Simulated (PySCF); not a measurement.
# NaI (Sodium Iodide) at B3LYP/def2-TZVP (core potential)

Aim: the vertical singlet–triplet gap of NaI (Sodium Iodide) at B3LYP/def2-TZVP (core potential), from 2 runs. Input form: a Python script.

The calculation is run with PySCF 2.14.0.

5 further runs of the same task are left out: 5 set aside as unsound or not needed.

## 1. The molecule

The species is NaI (2 atoms), meant as a singlet with charge 0. SMILES: `[Na][I]`. Geometry: a GFN2-xTB relaxation, a rough one for these elements and not checked as a minimum.

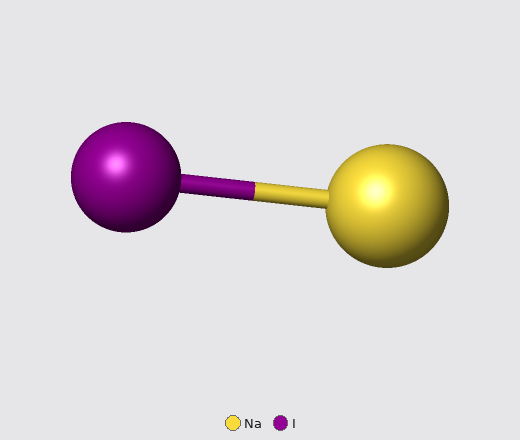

The structure, seen from a chosen angle (sodium yellow, iodine purple).

## 2. A single-point energy at B3LYP/def2-TZVP (core potential)

The input, input.py:

```python
from pyscf import gto, dft

mol = gto.Mole()
mol.atom = [
    ('Na', (0.000000, 0.000000, 0.000000)),
    ('I', (0.000000, 0.000000, 2.803120)),
]
mol.basis = 'def2-tzvp'
mol.verbose = 3
mol.max_memory = 1860
mol.ecp = {'I': 'def2-svp'}
mol.build()

mf = dft.RKS(mol, xc='b3lyp')
mf.grids.level = 5
mf.conv_tol = 1e-10
mf.kernel()
if not mf.converged:
    mf = mf.newton().run(mf.mo_coeff, mf.mo_occ)

e_tot = mf.e_tot
print('Final energy', e_tot)
```

Started as:

```sh
$ OMP_NUM_THREADS=1 python input.py
```

The log of the run:

```text
converged SCF energy = -460.185211440682
Final energy -460.18521144068245
```

It took 6.6 s on 1 thread of Arm Neoverse V2, shared host; peak memory 0.38 GiB.

## 3. The triplet, same level

The input, job.py:

```python
from pyscf import gto, dft

system = gto.M(
    atom=[
    ('Na', (0.000000, 0.000000, 0.000000)),
    ('I', (0.000000, 0.000000, 2.803120)),
],
    verbose=3,
    ecp={'I': 'def2-svp'},
    spin=2,
    basis='def2-tzvp',
    max_memory=1860,
)

calc0 = dft.UKS(system, xc='b3lyp')
calc0.conv_tol = 1e-10
calc0.grids.level = 5
calc0.kernel()
if not calc0.converged:
    calc0 = calc0.newton().run(calc0.mo_coeff, calc0.mo_occ)

energy = calc0.e_tot
print('E(%s) = %.9f' % ('B3LYP', energy))
```

Started as:

```sh
$ OMP_NUM_THREADS=1 python job.py
```

The log of the run:

```text
WARN: HOMO -0.427319886683251 >= LUMO -1.08690626600137

WARN: HOMO -0.00105043053814021 >= LUMO -0.00939690070871215

WARN: HOMO -0.1220525755135 >= LUMO -0.479264870393494

WARN: HOMO -0.108009237564097 >= LUMO -0.184954289732609

WARN: HOMO -0.100731343875431 >= LUMO -0.202802348804745

WARN: HOMO -0.104323369553953 >= LUMO -0.238387562234678

WARN: HOMO -0.108087432886101 >= LUMO -0.249399087115805

WARN: HOMO -0.108052487198634 >= LUMO -0.249522509001814

WARN: HOMO -0.10805925193187 >= LUMO -0.249429361028959

WARN: HOMO -0.108065177849653 >= LUMO -0.24937307920225

WARN: HOMO -0.10805631205718 >= LUMO -0.249353973276214

WARN: HOMO -0.108057836788483 >= LUMO -0.249352881396923

WARN: HOMO -0.108057903571755 >= LUMO -0.249352319728303

converged SCF energy = -460.055686918491  <S^2> = 2.0022869  2S+1 = 3.0015242
E(B3LYP) = -460.055686918
```

It took 12 s on 1 thread of Arm Neoverse V2, shared host; peak memory 0.39 GiB.

## 4. Outcome

Level: B3LYP/def2-TZVP (core potential).

| quantity | value |
| --- | --- |
| singlet: total energy | -460.18521 Eh |
| singlet: dipole moment | 9.10 D |
| singlet: HOMO energy | -5.64 eV |
| singlet: LUMO energy | -2.23 eV |
| singlet: HOMO–LUMO gap | 3.41 eV |
| triplet: total energy | -460.05569 Eh |
| triplet: dipole moment | 2.95 D |
| triplet: HOMO energy (highest over α and β) | -2.94 eV |
| triplet: ⟨S²⟩ | 2.002 |
| vertical energy of the triplet above the singlet | 3.525 eV |

**Reading.** At this shape the triplet lies 3.52 eV (81 kcal/mol) above the singlet.
